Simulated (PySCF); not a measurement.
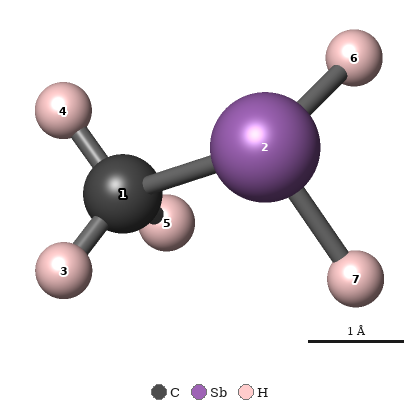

The structure (ball-and-stick view, seen at a tilt; atoms are numbered from 1 in the order of the input). Sticks mark near contacts. Bond lengths as drawn: C–H 1.09 Å, C–Sb 2.16 Å and H–Sb 1.71 Å.

Run report: CH5Sb, energy and gradient calculation

The run: energy and gradient calculation of CH5Sb, SMILES [CH3][SbH2]. Method and program: PBE0/def2-SVP, RKS, core potentials def2-svp (PySCF 2.14.0).

The geometry comes from this level: PBE0-D4/def2-TZVP. Figures and captions count atoms from 1; the log counts them from 0 in places.

## Input file (run.py)
```python
# [CH3][SbH2]
import pyscf.grad
from pyscf import gto, dft

mol = gto.M(
    atom=[
    ('C', (-0.610500, -0.478700, -0.404800)),
    ('Sb', (0.668300, 0.179800, 1.208900)),
    ('H', (-0.439300, -1.541500, -0.574800)),
    ('H', (-1.649200, -0.331800, -0.109300)),
    ('H', (-0.405800, 0.077200, -1.317100)),
    ('H', (0.411600, 1.843100, 0.900200)),
    ('H', (2.086100, 0.183800, 0.251100)),
],
    spin=0,
    verbose=3,
    max_memory=1860,
    charge=0,
    basis='def2-svp',
    ecp={'Sb': 'def2-svp'},
)

mf = dft.RKS(mol, xc='pbe0')
mf.conv_tol = 1e-10
mf.grids.level = 5
mf.kernel()
if not mf.converged:
    mf = mf.newton().run(mf.mo_coeff, mf.mo_occ)

etot = mf.e_tot
print('E = %.10f Eh' % etot)
grad = mf.Gradients().kernel()
dip = mf.dip_moment()
pop, q = mf.mulliken_pop()
```

Run on 1 thread of Arm Neoverse V1, 24 GiB of memory available, shared host.

Launched with:
```bash
OMP_NUM_THREADS=1 python run.py
```

## Log
```
converged SCF energy = -281.258385394066
E = -281.2583853941 Eh
--------------- RKS gradients ---------------
         x                y                z
0 C    -0.0018774519    -0.0011418070    -0.0019458172
1 Sb    -0.0010776954     0.0009270370    -0.0052216843
2 H    -0.0007553356     0.0059342372     0.0011418479
3 H     0.0058737288    -0.0006893429    -0.0014146389
4 H    -0.0008513342    -0.0030010110     0.0055663484
5 H     0.0003053731    -0.0019654516     0.0005653331
6 H    -0.0016160414    -0.0000644542     0.0013122738
----------------------------------------------
Dipole moment(X, Y, Z, Debye): -0.48593, -0.31725, -0.44265
 ** Mulliken pop  **
pop of  0 C 1s            1.98555
pop of  0 C 2s            0.88278
pop of  0 C 3s            0.30993
pop of  0 C 2px           0.68915
pop of  0 C 2py           0.70475
pop of  0 C 2pz           0.68022
pop of  0 C 3px           0.35909
pop of  0 C 3py           0.34103
pop of  0 C 3pz           0.37320
pop of  0 C 3dxy          0.00100
pop of  0 C 3dyz          0.00337
pop of  0 C 3dz^2         0.00428
pop of  0 C 3dxz          0.00224
pop of  0 C 3dx2-y2       0.00669
pop of  1 Sb 4s           2.10961
pop of  1 Sb 5s          -0.07671
pop of  1 Sb 6s           1.27223
pop of  1 Sb 7s           0.47770
pop of  1 Sb 4px          0.98637
pop of  1 Sb 4py          0.98499
pop of  1 Sb 4pz          0.97882
pop of  1 Sb 5px          1.01923
pop of  1 Sb 5py          1.02107
pop of  1 Sb 5pz          1.02914
pop of  1 Sb 6px          0.53059
pop of  1 Sb 6py          0.55948
pop of  1 Sb 6pz          0.66894
pop of  1 Sb 7px          0.27153
pop of  1 Sb 7py          0.33369
pop of  1 Sb 7pz          0.47679
pop of  1 Sb 4dxy         1.95188
pop of  1 Sb 4dyz         1.95243
pop of  1 Sb 4dz^2        1.95277
pop of  1 Sb 4dxz         1.95265
pop of  1 Sb 4dx2-y2      1.95280
pop of  1 Sb 5dxy         0.05493
pop of  1 Sb 5dyz         0.06205
pop of  1 Sb 5dz^2        0.06804
pop of  1 Sb 5dxz         0.09272
pop of  1 Sb 5dx2-y2      0.08665
pop of  2 H 1s            0.72814
pop of  2 H 2s            0.16632
pop of  2 H 2px           0.00588
pop of  2 H 2py           0.01413
pop of  2 H 2pz           0.00578
pop of  3 H 1s            0.72812
pop of  3 H 2s            0.16631
pop of  3 H 2px           0.01388
pop of  3 H 2py           0.00546
pop of  3 H 2pz           0.00645
pop of  4 H 1s            0.72675
pop of  4 H 2s            0.15831
pop of  4 H 2px           0.00587
pop of  4 H 2py           0.00785
pop of  4 H 2pz           0.01200
pop of  5 H 1s            0.68248
pop of  5 H 2s            0.37483
pop of  5 H 2px           0.00095
pop of  5 H 2py           0.00756
pop of  5 H 2pz           0.00173
pop of  6 H 1s            0.68250
pop of  6 H 2s            0.37481
pop of  6 H 2px           0.00563
pop of  6 H 2py           0.00097
pop of  6 H 2pz           0.00365
 ** Mulliken atomic charges  **
charge of    0C =     -0.34327
charge of    1Sb =      0.22962
charge of    2H =      0.07975
charge of    3H =      0.07978
charge of    4H =      0.08922
charge of    5H =     -0.06755
charge of    6H =     -0.06755
```

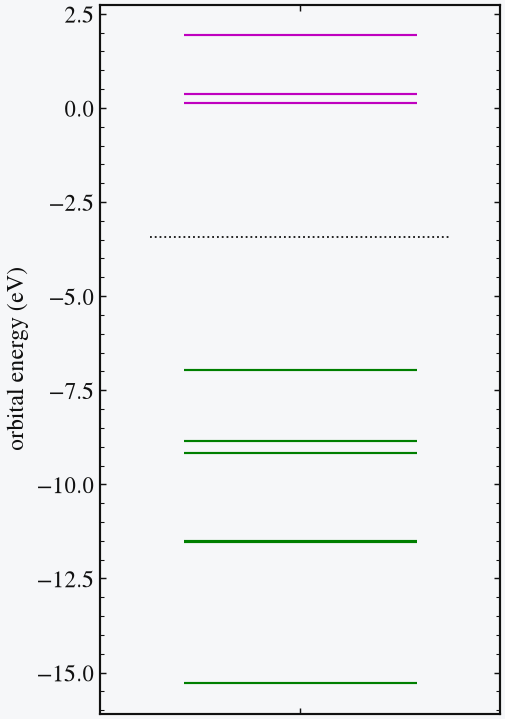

Orbital energies near the frontier; the dotted line parts filled from empty levels, and levels within 0.02 eV of each other stand side by side. Highest filled −6.96 eV, lowest empty 0.12 eV, 7.08 eV apart.

## Key numbers

```csv
quantity,value
outcome,converged
total energy,−281.258385 hartree
basis functions,65
largest force,0.328 eV/Å
HOMO,−6.96 eV
LUMO,0.12 eV
dipole moment,0.73 D
wall time,17 s
peak memory,0.64 GiB
```
